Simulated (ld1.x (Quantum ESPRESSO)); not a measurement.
# V, TM: a sweep of the scale of all radii

Aim: generate and test one potential in full, then change the scale of all radii and see what happens to hardness, ghosts and transferability.

The numbers are computed with ld1.x (Quantum ESPRESSO) 7.5 (PW91, scalar-relativistic, spin-unpolarised reference atom).

## 1. The atom and the settings

The settings as typed:

* element: vanadium (V, Z = 23)
* type: norm-conserving Troullier–Martins (Kleinman–Bylander form)
* frozen core: [Ne] 3s2
* valence charge: 11
* reference configuration: 3p6 3d3 4s1.5 4p0 (charge +0.5)
* partial waves: 4s (bound): rc 2.75 bohr; 3p (bound): rc 1.55 bohr; 3d (bound): rc 1.05 bohr
* local potential: the d channel
* core correction: Bessel-smoothed model core, default radius (core density twice the valence density)

The nodes and maxima of the atom's own shells, from an earlier all-electron run, set the scale for the radii.

All-electron outer shells of the reference configuration (PW91, scalar-relativistic, ld1.x):

```tsv
shell	level (eV)	outermost node (bohr)	outermost maximum (bohr)
2p	-507.06	–	0.21
3s	-73.87	0.38	0.82
3p	-47.72	0.35	0.84
3d	-8.81	–	0.90
4s	-7.76	1.17	2.69
4p	-4.07	1.29	3.37
```

## 2. Generation of the first potential

Input file V.in:

```
 &input
   title='V', zed=23., rel=1, dft='PW91', iswitch=3,
   config='[Ar] 3d3 4s1.5 4p0',
   nld=3, rlderiv=3.00, eminld=-6.0, emaxld=5.0, deld=0.02
 /
 &inputp
   pseudotype=2, tm=.true., lloc=2,
   nlcc=.true., new_core_ps=.true.,
   file_pseudopw='V.UPF', file_wfcaegen='ae.wfc', file_wfcncgen='nc.wfc', file_beta='beta', file_chi='chi'
 /
3
4S  1  0   1.50   0.00  2.75  2.75  0.0
3P  2  1   6.00   0.00  1.55  1.55  0.0
3D  3  2   3.00   0.00  1.05  1.05  0.0
 &test
   configts(1)='3p6 3d3 4s1.5 4p0'
 /
```

Launch:

```sh
$ ld1.x < V.in > V.out
```

What the program wrote to V.out (without the banner and most projector matrices):

```text
     Program LD1 v.7.5
     --------------------------- All-electron run ----------------------------

     V
     scalar relativistic calculation

     atomic number is 23.00
     dft =PW91   lsd =0 sic =0 latt =0  beta=0.20 tr2=1.0E-14
     Exchange-correlation= PW91
                           (   1   4   2   2   0   0   0)
     mesh =1181 r(mesh) = 100.93793 a.u. xmin = -7.00 dx = 0.01250
     1 Ry =  13.60569312 eV, c = 137.03599908

     n l     nl                  e(Ry)          e(Ha)          e(eV)
     1 0     1S 1( 2.00)      -394.6709      -197.3354     -5369.7709
     2 0     2S 1( 2.00)       -44.5682       -22.2841      -606.3814
     2 1     2P 1( 6.00)       -37.2684       -18.6342      -507.0617
     3 0     3S 1( 2.00)        -5.4292        -2.7146       -73.8676
     3 1     3P 1( 6.00)        -3.5072        -1.7536       -47.7185
     3 2     3D 1( 3.00)        -0.6473        -0.3236        -8.8065
     4 0     4S 1( 1.50)        -0.5700        -0.2850        -7.7556
     4 1     4P 1( 0.00)        -0.2989        -0.1494        -4.0662

     final scf error:  1.0E-14 reached in  36 iterations

     Etot =   -1898.343688 Ry,    -949.171844 Ha,  -25828.281657 eV

     Ekin =    1915.897853 Ry,     957.948927 Ha,   26067.118249 eV
     Encl =   -4511.928472 Ry,   -2255.964236 Ha,  -61387.914190 eV
     Eh   =     788.324182 Ry,     394.162091 Ha,   10725.696905 eV
     Exc  =     -90.637251 Ry,     -45.318625 Ha,   -1233.182621 eV

     normalization and overlap integrals

     s(1S/1S) =  1.000000  <r> =   0.0664  <r2> =    0.0059  r(max) =   0.0435
     s(2S/2S) =  1.000000  <r> =   0.3083  <r2> =    0.1123  r(max) =   0.2565
     s(2P/2P) =  1.000000  <r> =   0.2740  <r2> =    0.0926  r(max) =   0.2074
     s(3S/3S) =  1.000000  <r> =   0.9486  <r2> =    1.0387  r(max) =   0.8204
     s(3P/3P) =  1.000000  <r> =   1.0166  <r2> =    1.2188  r(max) =   0.8411
     s(3D/3D) =  1.000000  <r> =   1.4144  <r2> =    2.6706  r(max) =   0.8954
     s(4S/4S) =  1.000000  <r> =   3.1767  <r2> =   11.5821  r(max) =   2.6899
     s(4P/4P) =  1.000000  <r> =   4.1467  <r2> =   19.9328  r(max) =   3.3686

     ------------------------ End of All-electron run ------------------------

     --------------------- Generating NC pseudopotential ---------------------

      Generating local pot.: lloc=2, matching radius rcloc =   1.0500

      Computing core charge for nlcc:

       r > 0.50 : true rho core
      Core charge pseudized with two Bessel functions
      Integrated core pseudo-charge :   7.77

      Wfc   4S  rcut= 2.758  Using Troullier-Martins method

      Wfc   3P  rcut= 1.552  Using Troullier-Martins method

     ------------------- End of pseudopotential generation -------------------

     [... the all-electron block is printed once more ...]


     Computing logarithmic derivative in   2.99150
     Computing logarithmic derivative in   2.99150
     Computing the partial wave expansion
     R is outside the sphere for l=    0 j= 0.00
     R is outside the sphere for l=    1 j= 0.00
       no projector for channel:   2

     ---------------------- Testing the pseudopotential ----------------------

     V
     scalar relativistic calculation

     atomic number is 23.00   valence charge is 11.00
     dft =PW91   lsd =0 sic =0 latt =0  beta=0.20 tr2=1.0E-14
     mesh =1181 r(mesh) = 100.93793 xmin = -7.00 dx = 0.01250

     n l     nl             e AE (Ry)        e PS (Ry)    De AE-PS (Ry)
     2 1     3P   1( 6.00)       -3.50724       -3.50725        0.00000
     3 2     3D   1( 3.00)       -0.64727       -0.64724       -0.00003
     1 0     4S   1( 1.50)       -0.57002       -0.57002        0.00000
     3 1     4P   1( 0.00)       -0.29886       -0.29965        0.00080

     eps = 2.5E-15  iter = 16

     Etot =   -1898.343688 Ry,    -949.171844 Ha,  -25828.281657 eV
     Etotps =  -121.768082 Ry,     -60.884041 Ha,   -1656.739157 eV

     Ekin =      59.363020 Ry,      29.681510 Ha,     807.675028 eV
     Encl =    -235.629130 Ry,    -117.814565 Ha,   -3205.897628 eV
     Ehrt =      75.269486 Ry,      37.634743 Ha,    1024.093530 eV
     Ecxc =     -40.825298 Ry,     -20.412649 Ha,    -555.456481 eV
     (Ecc =     -25.287605 Ry,     -12.643802 Ha,    -344.055391 eV)
     Epseu=      20.053840 Ry,      10.026920 Ha,     272.846394 eV

     ---------------------- End of pseudopotential test ----------------------
```

Wall time 10 s (1 thread, shared host). This counts the later configuration tests of the new file too.

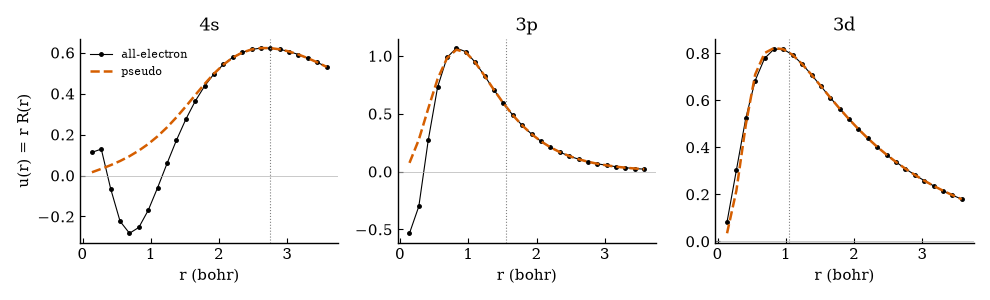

All-electron and pseudo partial waves (4s, 3p, 3d), with the matching radii dotted. The curves join 26 sampled radii, too few to resolve the innermost nodes.

## 3. Configuration tests

Input file V.test.in:

```
 &input
   title='V', zed=23., rel=1, dft='PW91', iswitch=2,
   config='[Ar] 3d3 4s1.5 4p0'
 /
 &test
   file_pseudo='V.UPF', nconf=8,
   configts(1)='3p6 3d3 4s1.5 4p0',
   configts(2)='3p6 3d3 4s2 4p0',
   configts(3)='3p6 3d3 4s1 4p0',
   configts(4)='3p6 3d3 4s0 4p0',
   configts(5)='3p5 3d3 4s2 4p0',
   configts(6)='3p6 3d2 4s2 4p1',
   configts(7)='3p6 3d3 4s1 4p1',
   configts(8)='3p6 3d4 4s1 4p0'
 /
```

Launch:

```sh
$ ld1.x < V.test.in > V.test.out
```

V.test.out, the pseudopotential blocks, each with the warnings that came before it:

```text
     ---------------------- Testing the pseudopotential ----------------------

     V
     scalar relativistic calculation

     atomic number is 23.00   valence charge is 11.00
     dft =PW91   lsd =0 sic =0 latt =0  beta=0.20 tr2=1.0E-14
     mesh =1181 r(mesh) = 100.93793 xmin = -7.00 dx = 0.01250

     n l     nl             e AE (Ry)        e PS (Ry)    De AE-PS (Ry)
     2 1     3P   1( 6.00)       -3.50724       -3.50725        0.00000
     3 2     3D   1( 3.00)       -0.64727       -0.64724       -0.00003
     1 0     4S   1( 1.50)       -0.57002       -0.57002        0.00000
     3 1     4P   1( 0.00)       -0.29886       -0.29965        0.00080

     eps = 5.3E-15  iter = 16

     Etot =   -1898.343688 Ry,    -949.171844 Ha,  -25828.281657 eV
     Etotps =  -121.768083 Ry,     -60.884041 Ha,   -1656.739164 eV

     Ekin =      59.363019 Ry,      29.681510 Ha,     807.675023 eV
     Encl =    -235.629130 Ry,    -117.814565 Ha,   -3205.897630 eV
     Ehrt =      75.269486 Ry,      37.634743 Ha,    1024.093532 eV
     Ecxc =     -40.825298 Ry,     -20.412649 Ha,    -555.456481 eV
     (Ecc =     -25.287605 Ry,     -12.643802 Ha,    -344.055391 eV)
     Epseu=      20.053840 Ry,      10.026920 Ha,     272.846393 eV

     ---------------------- End of pseudopotential test ----------------------

     ---------------------- Testing the pseudopotential ----------------------

     V
     [...]
     n l     nl             e AE (Ry)        e PS (Ry)    De AE-PS (Ry)
     2 1     3P   1( 6.00)       -3.24010       -3.24359        0.00349
     3 2     3D   1( 3.00)       -0.38441       -0.38678        0.00237
     1 0     4S   1( 2.00)       -0.34890       -0.34891        0.00002
     3 1     4P   1( 0.00)       -0.10911       -0.10985        0.00074

     eps = 8.2E-15  iter = 16

     Etot =   -1898.572726 Ry,    -949.286363 Ha,  -25831.397879 eV
     Etotps =  -121.997140 Ry,     -60.998570 Ha,   -1659.855653 eV
     dEtot_ae =      -0.229038 Ry
     dEtot_ps =      -0.229058 Ry,   Delta E=       0.000020 Ry

     [...]
     ---------------------- End of pseudopotential test ----------------------

     ---------------------- Testing the pseudopotential ----------------------

     V
     [...]
     n l     nl             e AE (Ry)        e PS (Ry)    De AE-PS (Ry)
     2 1     3P   1( 6.00)       -3.80074       -3.79643       -0.00431
     3 2     3D   1( 3.00)       -0.93444       -0.93139       -0.00305
     1 0     4S   1( 1.00)       -0.80474       -0.80497        0.00023
     3 1     4P   1( 0.00)       -0.50560       -0.50637        0.00077

     eps = 6.2E-15  iter = 20

     Etot =   -1898.000498 Ry,    -949.000249 Ha,  -25823.612319 eV
     Etotps =  -121.424824 Ry,     -60.712412 Ha,   -1652.068898 eV
     dEtot_ae =       0.343190 Ry
     dEtot_ps =       0.343258 Ry,   Delta E=      -0.000068 Ry

     [...]
     ---------------------- End of pseudopotential test ----------------------

     Warning: n=1, l=0 expected 0 nodes, found 1
     ---------------------- Testing the pseudopotential ----------------------

     V
     [...]
     n l     nl             e AE (Ry)        e PS (Ry)    De AE-PS (Ry)
     2 1     3P   1( 6.00)       -4.45822       -4.44769       -0.01053  !
     3 2     3D   1( 3.00)       -1.57290       -1.56599       -0.00691  !
     1 0     4S   1( 0.00)       -1.31532       -1.34114        0.02583  !
     3 1     4P   1( 0.00)       -0.96412       -0.96628        0.00216

     eps = 5.6E-15  iter = 12

     Etot =   -1896.947720 Ry,    -948.473860 Ha,  -25809.288543 eV
     Etotps =  -120.370312 Ry,     -60.185156 Ha,   -1637.721526 eV
     dEtot_ae =       1.395968 Ry
     dEtot_ps =       1.397771 Ry,   Delta E=      -0.001802 Ry

     [...]
     ---------------------- End of pseudopotential test ----------------------

     BEWARE! Errors in PS-KS equations
     Warning: n=2, l=1 expected 0 nodes, found 1
     Warning: n=3, l=1 expected 1 nodes, found 2
     Warning: n=3, l=2 expected 0 nodes, found 1
     ---------------------- Testing the pseudopotential ----------------------

     V
     [...]
     n l     nl             e AE (Ry)        e PS (Ry)    De AE-PS (Ry)
     2 1     3P   1( 5.00)       -4.29999       -0.24182       -4.05817  !
     3 2     3D   1( 3.00)       -1.35432       -0.00000       -1.35432  !
     1 0     4S   1( 2.00)       -0.93559       -0.00763       -0.92796  !
     3 1     4P   1( 0.00)       -0.59494       -0.59494        0.00000

     eps = 7.5E-15  iter = 91

     Etot =   -1894.824171 Ry,    -947.412086 Ha,  -25780.396194 eV
     Etotps =   -29.914818 Ry,     -14.957409 Ha,    -407.011834 eV
     dEtot_ae =       3.519517 Ry
     dEtot_ps =      91.853265 Ry,   Delta E=     -88.333748 Ry

     [...]
     ---------------------- End of pseudopotential test ----------------------

     BEWARE! Errors in PS-KS equations
     ---------------------- Testing the pseudopotential ----------------------

     V
     [...]
     n l     nl             e AE (Ry)        e PS (Ry)    De AE-PS (Ry)
     2 1     3P   1( 6.00)       -3.71051       -0.21657       -3.49394  !
     3 2     3D   1( 2.00)       -0.78622       -0.00000       -0.78622  !
     1 0     4S   1( 2.00)       -0.48566       -0.11519       -0.37047  !
     3 1     4P   1( 1.00)       -0.19292       -0.00527       -0.18765  !

     eps = 9.9E-15  iter = 47

     Etot =   -1898.145235 Ry,    -949.072618 Ha,  -25825.581572 eV
     Etotps =   -28.296673 Ry,     -14.148337 Ha,    -384.995854 eV
     dEtot_ae =       0.198453 Ry
     dEtot_ps =      93.471409 Ry,   Delta E=     -93.272957 Ry

     [...]
     ---------------------- End of pseudopotential test ----------------------

     ---------------------- Testing the pseudopotential ----------------------

     V
     [...]
     n l     nl             e AE (Ry)        e PS (Ry)    De AE-PS (Ry)
     2 1     3P   1( 6.00)       -3.34465       -3.34043       -0.00423
     3 2     3D   1( 3.00)       -0.48233       -0.47936       -0.00298
     1 0     4S   1( 1.00)       -0.41006       -0.41009        0.00003
     3 1     4P   1( 1.00)       -0.15614       -0.15649        0.00035

     eps = 7.5E-15  iter = 18

     Etot =   -1898.325545 Ry,    -949.162772 Ha,  -25828.034807 eV
     Etotps =  -121.750502 Ry,     -60.875251 Ha,   -1656.499964 eV
     dEtot_ae =       0.018143 Ry
     dEtot_ps =       0.017581 Ry,   Delta E=       0.000562 Ry

     [...]
     ---------------------- End of pseudopotential test ----------------------

     ---------------------- Testing the pseudopotential ----------------------

     V
     [...]
     n l     nl             e AE (Ry)        e PS (Ry)    De AE-PS (Ry)
     2 1     3P   1( 6.00)       -2.98127       -2.97693       -0.00434
     3 2     3D   1( 4.00)       -0.18228       -0.18099       -0.00129
     1 0     4S   1( 1.00)       -0.28752       -0.29126        0.00375
     3 1     4P   1( 0.00)       -0.08002       -0.08042        0.00040

     eps = 8.0E-15  iter = 14

     Etot =   -1898.530903 Ry,    -949.265451 Ha,  -25830.828849 eV
     Etotps =  -121.953314 Ry,     -60.976657 Ha,   -1659.259368 eV
     dEtot_ae =      -0.187215 Ry
     dEtot_ps =      -0.185232 Ry,   Delta E=      -0.001984 Ry

     [...]
     ---------------------- End of pseudopotential test ----------------------
```

2 tests gave no usable energy difference (3p5 3d3 4s2 4p0; 3p6 3d2 4s2 4p1).

Excitation and ionisation energies from 3p6 3d3 4s1.5 4p0, with the error of the potential. A star marks tests that logged a warning. The frozen-core shift comes from a second all-electron run, not shown, with the core orbitals held at their reference shape; it is that run's ΔE less the relaxed one.

```csv
valence configuration,charge,ΔE all-electron (eV),error AE − PS (meV),frozen-core shift (meV)
3p6 3d3 4s2 4p0,0,-3.116,+0.3,-0.2
3p6 3d3 4s1 4p0,+1,4.669,-0.9,+0.4
3p6 3d3 4s0 4p0 *,+2,18.993,-25,+2.1
3p6 3d3 4s1 4p1,0,0.247,+7.6,0.0
3p6 3d4 4s1 4p0,0,-2.547,-27,+12
```

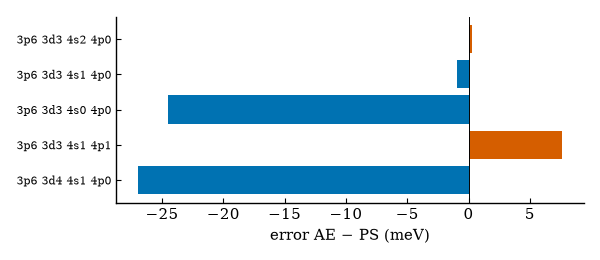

Error of the potential in each test configuration.

[end of part 1 of 2]
